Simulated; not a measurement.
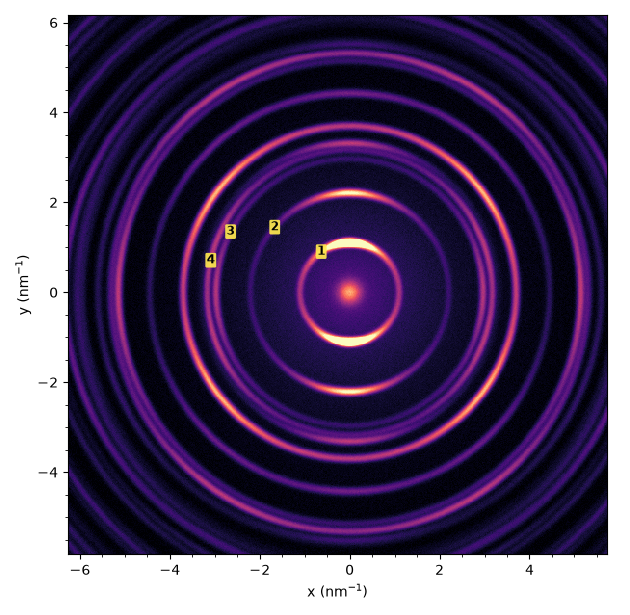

Simulated electron diffraction rings at 80 kV (λ = 0.0418 Å), scale in nm⁻¹ (radius = 1/d), for a sample with fibre texture (March–Dollase model, fibre axis vertical in the picture). Kinematic intensities with B = 0.5 Å² for all atoms, without multiple scattering; brightness goes as intensity to the power 0.5, clipped at the top, with counting noise. Reflections closer than the ring width show as one ring.

The sample is Pa2S3, space group P-3m1, a = 3.886 Å, b = 3.886 Å, c = 9.058 Å, α = 90.00°, β = 90.00°, γ = 120.00°. Structure used: the end point of a relaxation at fixed volume with DFT PBEsol, scalar-relativistic, plane waves, PAW; the starting structure was generated, so it need not be a known form of this composition.

Measure the numbered rings and index them.

| ring | radius | d (Å) | hkl |
| --- | --- | --- | --- |
| 1 | 1.10 nm⁻¹ | 9.06 | 001 |
| 2 | 2.21 nm⁻¹ | 4.53 | 002 |
| 3 | 2.97 nm⁻¹ | 3.37 | 100 |
| 4 | 3.17 nm⁻¹ | 3.15 | 101/011 |

Which lattice planes lie preferentially normal to the fibre axis?

The (0 0 2) planes: ring 2 is concentrated at the top and bottom of the pattern (March parameter 0.45).

Time and hardware: the PBEsol fixed-volume relaxation behind this (5 atoms in its input) took 68 s of wall time on 4 threads (processor not recorded). The program was a development build.
